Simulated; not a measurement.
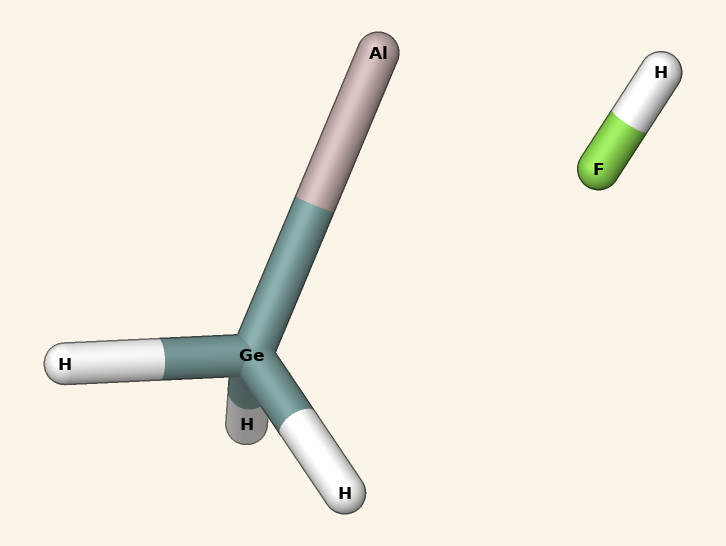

Every bond is drawn as one stick, whatever its order.

The geometry was computed by an optimisation with PBE0-D4/def2-TZVP. No frequency run is at hand to confirm it as a minimum.

### Give the formula.

AlFGeH4, 7 atoms: 1 aluminium, 1 fluorine, 1 germanium and 4 hydrogen. Judged by distances it falls into 2 fragments: HF, AlGeH3.

### How many bonds of each kind are drawn?

3 Ge–H, 1 Al–Ge, 1 F–H. Sticks follow a distance rule.

### How many atoms are distinct by symmetry?

6: 1 F, 1 Ge, 1 Al, 2 H, 1 H, 1 H.

### Which point group does it belong to?

Cs.

Timing: the PBE0-D4/def2-TZVP run behind this (7 atoms in its input) took 27 s (wall time) on 2 threads of Arm Neoverse V2. The host was shared, so the time is rough. The program was a development build.
